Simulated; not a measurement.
# Stretching a chain: zigzag In chain

Runs of a zigzag In chain, by PBE; each point is a run of its own. Spin–orbit coupling is left out.

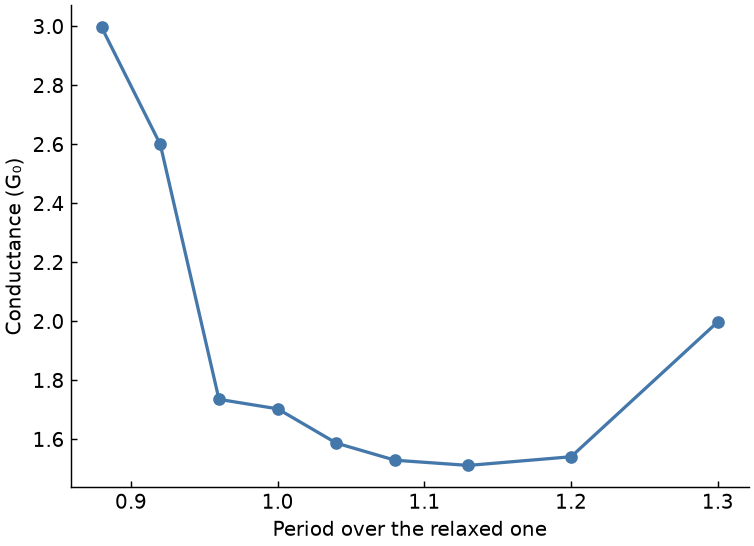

At the relaxed period the conductance is 1.70 G₀; squeezed to 0.88 of it the chain has 3.00 and drawn out to 1.30 it has 2.00. The sizes of the chain's magnetic moments add up to 0.0 μB a cell at 0.88 and 1.2 at 1.3. They change most between 1.2 and 1.3, from 0.6 to 1.2 μB, where the conductance goes from 1.54 to 2.00 G₀; runs started from other moments may change elsewhere. The atoms stay evenly spaced along the axis here, where a real chain might bend, pair up or break. The values count the open channels of a perfect chain, without contacts. Thermal smearing or an odd number of channels over both spins keeps some of them from being whole numbers.

Unless a measurement is named, the values are calculated.

Wall times in the study that this comes from, which may hold more runs than are used here (SCF and transmission, PBE, spin-polarised, In, 2 atoms, cutoff 420 eV), all on 4 threads of Arm Neoverse V1, shared host:

| k-mesh | runs | wall time |
| --- | --- | --- |
| 1×1×17 | 2 | 46 to 58 s each |
| 1×1×16 | 1 | 60 s |
| 1×1×15 | 2 | 44 to 58 s each |
| 1×1×14 | 2 | 44 to 45 s each |
| 1×1×13 | 1 | 40 s |
| 1×1×12 | 1 | 41 s |
